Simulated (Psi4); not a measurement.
# UCCSD/aug-cc-pVDZ run of GeHF2 (SMILES [F][GeH][F])

What is the energy change on altering one bond length of GeHF2 at UCCSD/aug-cc-pVDZ? 

Program for the calculation: Psi4 1.11.

1 further run of the same task is left out (set aside as unsound or not needed).

## Step 1: The structure to begin with

GeHF2: 4 atoms, total charge 0, spin state doublet. As SMILES, `[F][GeH][F]`. Geometry: relaxed at PBE0-D4/def2-TZVP.

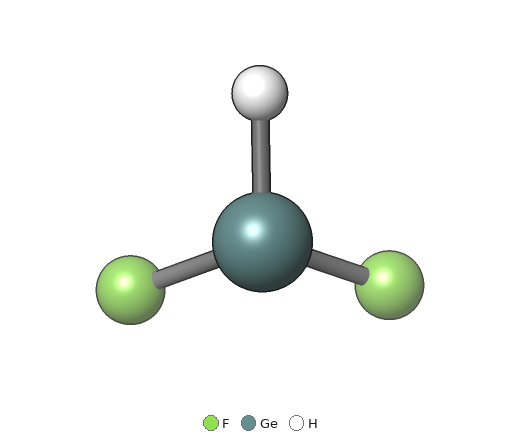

Viewed from a chosen angle; fluorine green, germanium teal, hydrogen white.

## Step 2: The energy at UCCSD/aug-cc-pVDZ

The input, job.in:

```
memory 1600 MB

molecule geom {
  0 2
  F
  Ge 1 r2
  F 2 r3 1 a3
  H 2 r4 3 a4 1 d4

  r2 = 1.732433
  r3 = 1.732394
  a3 = 103.8318
  r4 = 1.563799
  a4 = 106.95246
  d4 = -112.88525
  symmetry c1
  no_reorient
  no_com
}

set basis aug-cc-pVDZ
set reference uhf
set puream true
set e_convergence 1e-09
set d_convergence 1e-08
set scf_type pk
set num_frozen_docc 11
set maxiter 200

energy_value = energy("ccsd")
```

Launch:

```
psi4 -n 1 job.in job.out
```

job.out:

```text
[...]
  Running in c1 symmetry.
[...]
  Nuclear repulsion =  206.082057085436048
[...]
  Multiplicity = 2
[...]
  Nalpha       = 26
  Nbeta        = 25
[...]
    Number of basis functions: 91
[...]
   @UHF iter   1: -2274.42915294669137   -4.37764e+00   1.14135e-02 ADIIS/DIIS
[...]
   @UHF iter  14: -2274.86381612616287   -7.73070e-12   5.04363e-09 DIIS
[...]
   @S^2 Observed:                7.584250559E-01
[...]
    Orbital Energies [Eh]
    ---------------------
    Alpha Occupied:
       1A   -405.375064     2A    -52.272490     3A    -46.362597
       4A    -46.360775     5A    -46.360278     6A    -26.296715
       7A    -26.296702     8A     -7.296515     9A     -5.273446
      10A     -5.269197    11A     -5.267093    12A     -1.753754
      13A     -1.744688    14A     -1.736440    15A     -1.734641
      16A     -1.733597    17A     -1.574487    18A     -1.551727
      19A     -0.795088    20A     -0.682449    21A     -0.671801
      22A     -0.664492    23A     -0.642401    24A     -0.624130
      25A     -0.578235    26A     -0.402861
    Alpha Virtual:
[...]
  @UHF Final Energy: -2274.86381612616287
   => Energetics <=
    Nuclear Repulsion Energy =            206.0820570854360483
    One-Electron Energy =               -3583.8663142418872667
    Two-Electron Energy =                1102.9204410302879751
    Total Energy =                      -2274.8638161261633286
  UHF NO Occupations:
  HONO-2 :   24  A 1.9996089
  HONO-1 :   25  A 1.9965146
[...]
 Multipole Moments:
 ------------------------------------------------------------------------------------
     Multipole            Electronic (a.u.)      Nuclear  (a.u.)        Total (a.u.)
 ------------------------------------------------------------------------------------
 L = 1.  Multiply by 2.5417464519 to convert [e a0] to [Debye]
 Dipole X            :         -1.4193395            1.4188975           -0.0004420
 Dipole Y            :          1.6410006           -0.7356351            0.9053655
 Dipole Z            :          1.2862338           -0.5766233            0.7096105
 Magnitude           :                                                    1.1503190
[...]
      * MP2 total energy                      = -2275.382486923657780
[...]
      * CCSD total energy                     = -2275.393177165129600
[...]
```

It took 1.8 min on 1 thread of AMD EPYC 7R43 (Zen 3), shared host; peak memory 0.6 GiB.

## Step 3: The distorted shape, same level

The input, f2geh.json:

```json
{
  "schema_name": "qcschema_input",
  "schema_version": 1,
  "molecule": {
    "schema_name": "qcschema_molecule",
    "schema_version": 2,
    "symbols": ["F", "Ge", "F", "H"],
    "geometry": [-0.20474049, 0.23031226, 3.18422442, 1.21198719, 0.16209315, 0.23360605, -0.84432963, -2.33343382, -1.69470639, 0.74673662, 2.8037413, -1.0066212],
    "molecular_charge": 0,
    "molecular_multiplicity": 2,
    "fix_symmetry": "c1",
    "fix_com": true,
    "fix_orientation": true
  },
  "driver": "energy",
  "model": {
    "method": "ccsd",
    "basis": "aug-cc-pVDZ"
  },
  "keywords": {
    "reference": "uhf",
    "puream": true,
    "e_convergence": 1e-09,
    "d_convergence": 1e-08,
    "scf_type": "pk",
    "num_frozen_docc": 11,
    "maxiter": 200
  }
}
```

Launch:

```
psi4 --qcschema f2geh.json -n 1 --memory 1600MB
```

stdout:

```text
[...]
  Running in c1 symmetry.
[...]
  Nuclear repulsion =  193.350359010820625
[...]
  Multiplicity = 2
[...]
  Nalpha       = 26
  Nbeta        = 25
[...]
    Number of basis functions: 91
[...]
   @UHF iter   1: -2274.41594703474493   -4.70807e+00   1.12525e-02 ADIIS/DIIS
[...]
   @UHF iter  16: -2274.83776891169055   -1.81899e-12   5.44647e-09 DIIS
[...]
   @S^2 Observed:                7.608866450E-01
[...]
    Orbital Energies [Eh]
    ---------------------
    Alpha Occupied:
       1A   -405.403474     2A    -52.299583     3A    -46.389552
       4A    -46.388096     5A    -46.387296     6A    -26.313387
       7A    -26.255910     8A     -7.319391     9A     -5.295678
      10A     -5.291182    11A     -5.289379    12A     -1.770902
      13A     -1.760623    14A     -1.758280    15A     -1.756078
      16A     -1.755458    17A     -1.578567    18A     -1.498181
      19A     -0.790810    20A     -0.676119    21A     -0.665257
      22A     -0.647584    23A     -0.599036    24A     -0.583550
      25A     -0.571888    26A     -0.424715
    Alpha Virtual:
[...]
  @UHF Final Energy: -2274.83776891169055
   => Energetics <=
    Nuclear Repulsion Energy =            193.3503590108206254
    One-Electron Energy =               -3558.0962619998194896
    Two-Electron Energy =                1089.9081340773084321
    Total Energy =                      -2274.8377689116905458
  UHF NO Occupations:
  HONO-2 :   24  A 1.9991889
  HONO-1 :   25  A 1.9957979
[...]
 Multipole Moments:
 ------------------------------------------------------------------------------------
     Multipole            Electronic (a.u.)      Nuclear  (a.u.)        Total (a.u.)
 ------------------------------------------------------------------------------------
 L = 1.  Multiply by 2.5417464519 to convert [e a0] to [Debye]
 Dipole X            :        -28.8567879           30.0886956            1.2319077
 Dipole Y            :         11.9778222          -10.9373719            1.0404503
 Dipole Z            :        -19.9263720           19.8744347           -0.0519373
 Magnitude           :                                                    1.6133292
[...]
      * MP2 total energy                      = -2275.364498580072450
[...]
      * CCSD total energy                     = -2275.373730468767462
[...]
```

The result, in JSON:

```text
{
 "driver": "energy",
 "model": {
  "method": "ccsd",
  "basis": "aug-cc-pVDZ"
 },
 "success": true,
 "return_result": -2275.3737304687675,
 "properties": {
  "calcinfo_nbasis": 91,
  "calcinfo_nmo": 91,
  "calcinfo_nalpha": 26,
  "calcinfo_nbeta": 25,
  "calcinfo_natom": 4,
  "nuclear_repulsion_energy": 193.35035901082063,
  "return_energy": -2275.3737304687675,
  "scf_one_electron_energy": -3558.0962619998195,
  "scf_two_electron_energy": 1089.9081340773084,
  "scf_dipole_moment": [1.2319077434323091, 1.0404503070285784, -0.05193729482094511],
  "scf_total_energy": -2274.8377689116905,
  "scf_iterations": 16,
  "mp2_same_spin_correlation_energy": -0.14373021967604038,
  "mp2_opposite_spin_correlation_energy": -0.3829994486892232,
  "mp2_singles_energy": -3.571683641354905e-26,
  "mp2_doubles_energy": -0.5267296683652636,
  "mp2_correlation_energy": -0.5267296683652636,
  "mp2_total_energy": -2275.3644985800724,
  "ccsd_same_spin_correlation_energy": -0.12740074035354476,
  "ccsd_opposite_spin_correlation_energy": -0.408560816706519,
  "ccsd_singles_energy": -1.2215933331577954e-15,
  "ccsd_doubles_energy": -0.5359615570600638,
  "ccsd_correlation_energy": -0.535961557060065,
  "ccsd_total_energy": -2275.3737304687675,
  "ccsd_iterations": 20
 }
}
```

It took 2.2 min on 1 thread of AMD EPYC 7R43 (Zen 3), shared host; peak memory 0.61 GiB.

## Step 4: Summary of results

Level: UCCSD/aug-cc-pVDZ, 11 core orbitals frozen.

| quantity | value |
| --- | --- |
| first shape: total energy | -2275.39318 Eh |
| first shape: HOMO energy (Hartree–Fock orbitals) (highest over α and β) | -10.96 eV |
| first shape: LUMO energy (Hartree–Fock orbitals) (lowest over α and β) | -0.29 eV |
| first shape: correlation energy (11 core orbitals frozen) | -529.4 mEh |
| first shape: ⟨S²⟩ of the reference determinant | 0.758 |
| first shape: T1 diagnostic | 0.021 |
| distorted shape: total energy | -2275.37373 Eh |
| distorted shape: HOMO energy (Hartree–Fock orbitals) (highest over α and β) | -11.56 eV |
| distorted shape: LUMO energy (Hartree–Fock orbitals) (lowest over α and β) | -0.83 eV |
| distorted shape: correlation energy (11 core orbitals frozen) | -536.0 mEh |
| distorted shape: ⟨S²⟩ of the reference determinant | 0.761 |
| distorted shape: T1 diagnostic | 0.024 |
| energy change with the Ge2–F3 bond stretched from 1.732 to 1.992 Å | 0.529 eV |

With the Ge2–F3 bond stretched from 1.732 to 1.992 Å the energy rises by 0.53 eV (12.2 kcal/mol). The first shape isn't relaxed at this level, so the change isn't measured from a minimum.
